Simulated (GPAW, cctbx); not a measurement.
# How far are the atoms of TePt from free atoms?

Question: by how much does bonding change the X-ray structure factors of TePt, how firmly does DFT give the change, and what does a routine refinement make of it?

The structure was built from the NiAs structure type, with a starting volume within about 10 % of a database entry's, and then relaxed; it need not be the stable form. All numbers below are calculated.

**1. Find the equilibrium geometry**

The density hangs on the geometry, so cell and atoms are relaxed first, with the symmetry held. The cutoff is set higher than for the density because stress converges slowly with plane waves.

Settings: GPAW 26.7.0, PBE, 570 eV, 5×5×3 k-points (along the axes of the calculation cell), Fermi–Dirac width 0.1 eV, BFGS to 0.03 eV/Å.

```text
cell
1.0
     4.094089904    0.000000000    0.000000000
    -2.047044952    3.545585862    0.000000000
     0.000000000    0.000000000    6.085967440
Te Pt
2 2
Direct
0.000000000 0.000000000 0.000000000
0.000000000 0.000000000 0.500000000
0.333333333 0.666666667 0.250000000
0.666666667 0.333333333 0.750000000
```

```console
$ OMP_NUM_THREADS=1 mpirun -n 4 gpaw python run.py > gpaw.log
```

```text
BFGS:    0      -18.841990        1.629219
BFGS:    1      -18.878817        1.489537
BFGS:    2      -19.053249        0.664237
BFGS:    3      -19.141025        0.831095
...
BFGS:    7      -19.378375        0.584624
BFGS:    8      -19.409562        0.061079
BFGS:    9      -19.410253        0.009384
cell  3.7321 3.7321 7.2518  90.00 90.00 120.00
volume 87.473 A^3, largest force 0.000 eV/A, largest stress 0.07 GPa
```

The cell moved far, while the k-mesh and basis were chosen for the start, so the final shape may be somewhat biased.

After 9 steps the volume has changed by -1.0 % and the energy by -0.568 eV; the largest stress left is 0.07 GPa. It took 2 min on 4 cores of Arm Neoverse N1 (shared host), peak memory 0.92 GiB.

Relaxed structure: P6_3/mmc (no. 194), a = 3.7321 Å, b = 3.7321 Å, c = 7.2518 Å, α = 90.00°, β = 90.00°, γ = 120.00°.

| atom | mult. | x | y | z |
| --- | --- | --- | --- | --- |
| Pt1 | 2 | 1/3 | 2/3 | 1/4 |
| Te1 | 2 | 0 | 0 | 0 |

**2. Density and charge transfer**

X-rays see the whole electron density, so the PAW density is rebuilt with its core regions. Subtracting spherical free atoms from the same code cancels the cores and leaves the deformation density Δρ, the part due to bonding.

Settings: PBE, 450 eV, 7×7×3 k-points (along the axes of the calculation cell), Fermi–Dirac width 0.1 eV; primitive cell of 4 atoms.

```console
$ OMP_NUM_THREADS=1 mpirun -n 4 gpaw python run.py > gpaw.log
```

```text
|iter:   1|       0s |  -19.638657 | +0.25 |       |
|iter:   2|       1s |  -19.597850 | -1.89 | -1.31 |
|iter:   3|       2s |  -19.337657 | -1.92 | -1.34 |
...
|iter:   7|       6s |  -19.332827c| -5.95 | -3.52 |
|iter:   8|       7s |  -19.332827c| -6.59 | -3.97 |
|iter:   9|       8s |  -19.332826c| -7.51c| -4.93c|
```

```text
grid (40, 40, 72)  electrons 260.000  moved by bonding 0.753 e
deformation density beyond 0.5 A of the nuclei: max 0.119, min -0.187 e/A^3
atom        x       y       z   Voronoi charge  moment
Pt1    0.3333  0.6667  0.2500     -0.111       0.00
Pt2    0.6667  0.3333  0.7500     -0.111       0.00
Te3    0.0000  0.0000  0.0000      0.111       0.00
Te4    0.0000  0.0000  0.5000      0.111       0.00
mean inner potential of superposed free atoms 23.880 V
total magnetic moment 0.000 muB
```

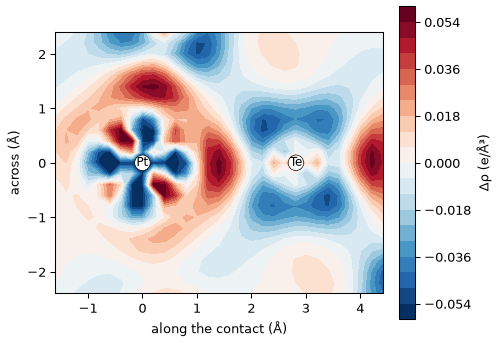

Deformation density in a plane through the shortest contact of the Pt atom at the origin; red gains electrons, blue loses them.

Pt gains most (-0.11 e) and Te loses most (+0.11 e), as electronegativity suggests. Such charges fall far short of formal ones, since overlapping free atoms already put density on their neighbours. Along the shortest contact from the Pt atom at the map's origin, Pt–Te at 2.82 Å, Δρ is +0.06 e/Å³ at the midpoint: a modest build-up. Point values carry grid noise of about 0.01 e/Å³. The run needed 9 iterations, 17 s.

**3. Structure factors**

The Fourier components of Δρ, added to those of the free atoms, give the static X-ray structure factors; the Mott–Bethe relation turns them into the Fourier components V of the potential that fast electrons feel.

```text
static structure factors of the conventional cell: F in electrons, V (Mott-Bethe) in volts
   h  k  l      d  |F| table  |F| free   |F| DFT   change   |V| free  |V| DFT  change %
   0  0  2  3.6259    51.281    51.104    51.251    0.147     0.617    0.516    -16.4
   1  0  0  3.2321    19.111    19.223    19.154   -0.070     3.709    3.748      1.0
   1  0  1  2.9522   119.115   119.036   118.961   -0.074     7.336    7.370      0.5
   1  0  2  2.4127   148.058   148.075   147.892   -0.183    10.348   10.403      0.5
   1  0  3  1.9358   106.860   106.761   106.533   -0.228     5.564    5.609      0.8
   1  1  0  1.8661   197.397   197.299   197.016   -0.284    11.440   11.492      0.5
   0  0  4  1.8130   195.395   195.285   195.037   -0.248    11.145   11.188      0.4
   1  1  2  1.6592    44.999    44.850    44.673   -0.176     1.031    1.057      2.5
   2  0  0  1.6160    13.287    13.360    13.323   -0.036     1.730    1.735      0.3
   1  0  4  1.5812    13.100    13.169    13.205    0.036     1.681    1.676     -0.3
   2  0  1  1.5774    99.416    99.290    99.084   -0.206     4.669    4.695      0.6
   2  0  2  1.4761   124.284   124.201   124.267    0.066     6.599    6.591     -0.1
   2  0  3  1.3435    92.957    92.871    92.946    0.075     3.994    3.987     -0.2
   1  0  5  1.3232    92.322    92.243    92.337    0.094     3.932    3.923     -0.2
```

The largest X-ray change is -0.28 e on 110, 0.1 % of |F|. For electrons V goes as (Z − F)/g², so a change of F counts against Z − F, which is small at low angle and wherever the atoms' terms cancel: |V| of 002 moves by -16.4 % (0.62 to 0.52 V) against +0.3 % in |F|. The last three rows still change by up to 0.09 e; the table stops while the angles are still low. The tabulated Hartree–Fock atoms differ from the free DFT atoms by up to 0.18 e, so the choice of reference atom matters too.

**4. How cheap can the run be?**

Cutoff and k-mesh: one is changed at a time, to find what the result needs.

```csv
run,ΔF 110 (e),ΔF 004 (e),ΔF 103 (e),q(Pt) (e),moved (e),time
450 eV 7×7×3,-0.284,-0.248,-0.228,-0.111,0.753,17 s
250 eV 7×7×3,-0.298,-0.260,-0.244,-0.100,0.831,14 s
350 eV 7×7×3,-0.287,-0.250,-0.230,-0.114,0.770,15 s
750 eV 7×7×3,-0.285,-0.249,-0.228,-0.116,0.761,30 s
450 eV 2×2×1,-0.334,-0.460,-0.261,-0.153,0.908,12 s
450 eV 4×4×2,-0.272,-0.225,-0.222,-0.117,0.763,13 s
```

Within 0.01 e of the base on all three: 350 eV 7×7×3 and 750 eV 7×7×3. The largest error, 0.212 e, comes with 450 eV 2×2×1. The moved charge is off by up to 21 % among these runs. Times are from shared hosts.

**5. Refining ordinary atoms against data with bonding**

Routine crystallography fits spherical atoms. To see the bias, intensities are simulated from tabulated atoms plus the DFT change ΔF, so that bonding alone can misfit (5394 reflections of the full sphere, merged to the counts below, to 0.4 Å, 0.5 % proportional noise plus counting noise, assumed isotropic U as listed, Δρ smeared by the mean U) and refined with cctbx over different ranges.

| range | data | R1 | GooF | U Pt1 (true 0.0068) | U Te1 (true 0.008) | largest shift (Å) | Δρ max, min (e/Å³) |
| --- | --- | --- | --- | --- | --- | --- | --- |
| all data | 313 | 0.0028 | 1.00 | 0.0068 | 0.0080 | 0.0000 | 0.42, -0.69 |
| low resolution, d > 0.84 | 44 | 0.0017 | 0.95 | 0.0068 | 0.0080 | 0.0000 | 0.10, -0.13 |
| high order, d < 0.75 | 257 | 0.0034 | 1.01 | 0.0068 | 0.0080 | 0.0000 | 0.30, -0.58 |
| occupancies free, d > 0.7 | 71 | 0.0019 | 1.06 | 0.0068 | 0.0080 | 0.0000 | 0.15, -0.21 |

With all data GooF is 1.00, so at this noise the bonding hardly shows; the top residual peak lies 1.71 Å from Pt and 2.16 Å from Te. No U is off by more than 3 s.u. at low resolution. Symmetry fixes every coordinate, so the shifts are zero by construction. With Pt1 held at 1 and the scale free, the other occupancies refine to Te1 1.001(0.001), within three s.u. of full.

**6. Answer**

Bonding moves 0.75 e in the primitive cell of TePt and changes the structure factors of the conventional cell in the table above by at most 0.28 e (110, 0.1 %), and among reflections above 2 % of the strongest by up to 0.4 % (112). The shortest bond, Pt–Te, has Δρ = +0.06 e/Å³ at its midpoint. Within 0.01 e of the base on all three: 350 eV 7×7×3 and 750 eV 7×7×3. The largest error, 0.212 e, comes with 450 eV 2×2×1. The moved charge is off by up to 21 % among these runs. With all data GooF is 1.00, so at this noise the bonding hardly shows. Limits: static density, frozen cores, no spin–orbit coupling.

[Outputs are excerpts: Python notices, other lines and further rows are left out; steps that failed or that the build refused (PBEsol, TPSS) are not shown.]

[Logs are printed without paths, hosts, clocks, repeated set-up lines and the standing remarks that a program may print on its own settings, such as how far it seeks lower states.]
